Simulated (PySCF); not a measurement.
## Electronic structure of C₇H₁₃NOSi in real space

```xyz
23

C    -0.7547   -1.4395   -0.7532
C    -0.7070   -0.0473   -0.1262
C    -1.4111    0.9556   -1.0493
C    -1.4410   -0.0758    1.2175
C     0.7586    0.4245    0.0787
Si    1.9481   -0.8484    0.9737
C     0.8029    1.5979    0.8995
N     0.8557    2.5386    1.5505
C     1.5332    0.6879   -1.1688
O     1.3956    0.1401   -2.2297
H    -0.3624   -2.1880   -0.0660
H    -1.7857   -1.6998   -0.9844
H    -0.1805   -1.4670   -1.6747
H    -0.9622    0.9536   -2.0396
H    -1.3499    1.9637   -0.6414
H    -2.4617    0.6932   -1.1536
H    -1.4462    0.9083    1.6814
H    -2.4730   -0.3841    1.0638
H    -0.9787   -0.7790    1.9066
H     1.3112   -1.2403    2.2263
H     3.1945   -0.1367    1.2475
H     2.1757   -1.9721    0.0742
H     2.3339    1.4414   -1.0228
```

Geometry: GFN2-xTB.

These are results of PBE0/pcSseg-1, SCF density, gas phase, non-relativistic (PySCF), not measurements.

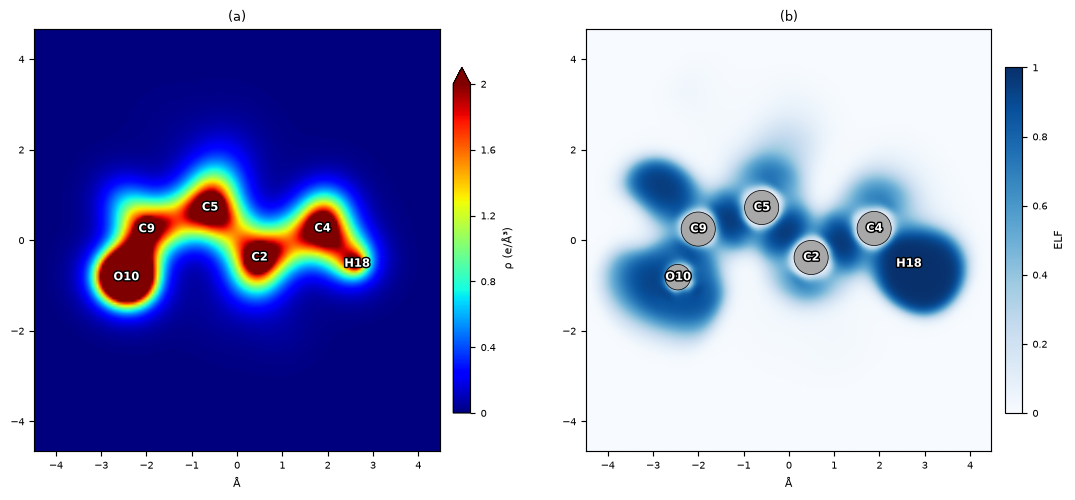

Figure 1. (a) electron density; (b) ELF on the plane of atoms C4, C2 and C5. Grey discs cover the atomic cores in the ELF map.

> Describe what can be read from this map.

- The section cuts through C, O and H sites.
- C–O (1.20 Å): ρ is about 3.3 e/Å³ halfway; the ELF peaks at about 0.85 between the atoms (a short, multiple covalent bond).
- C–H (1.09 Å): the density is about 2 e/Å³ at the midpoint; the ELF climbs to about 1 towards the hydrogen, as it does in any bond to H: an ordinary covalent bond to hydrogen.
- C–C (1.49 Å): ρ is about 1.8 e/Å³ halfway; the ELF peaks at about 0.95 between the atoms; a covalent bond.
- C–C (1.53 Å): the density is about 1.6 e/Å³ at the midpoint; the ELF peaks at about 0.95 between the atoms: a shared electron pair.
- The ELF also peaks beside O10, away from the bonds: lone-pair regions.

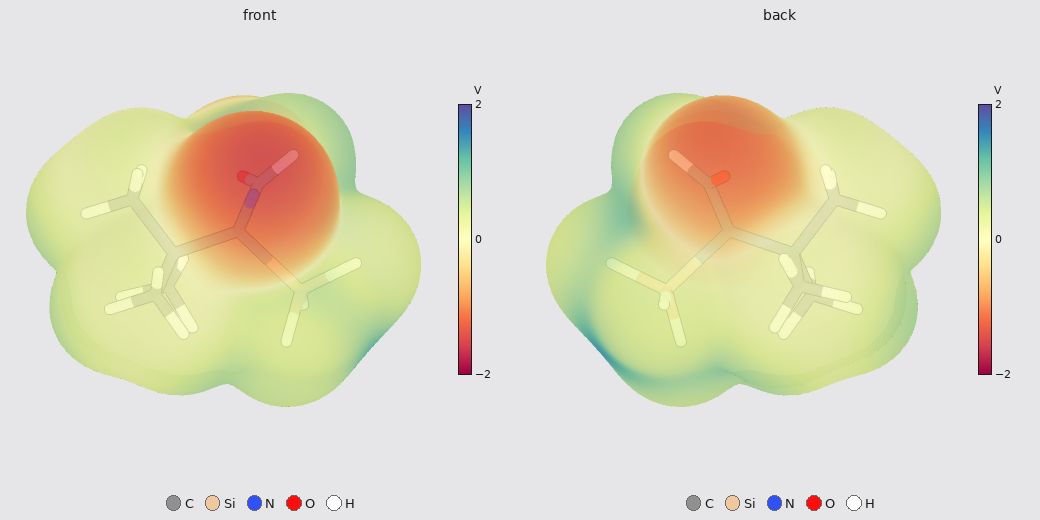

Figure 2. The molecular electrostatic potential painted on the density surface at 0.001 e/bohr³, seen from the front and from behind; red is negative and blue positive.

> Which sites attract a positive test charge, and which a negative one?

A positive charge is drawn to the negative regions and a negative charge to the positive ones. The most negative region (about −1.5 V) lies over N8, the most positive (about +1.3 V) over Si6. N8 is a likely acceptor of a hydrogen bond.

> What dipole moment does the calculation give?

Its dipole moment is 2.77 D.

Cost: the PBE0/pcSseg-1 NMR shielding run behind this (23 atoms in its input) needed 2.1 min on one thread of Arm Neoverse V1, with a peak memory of 1.1 GiB. The host was shared with other jobs, which can slow a run.
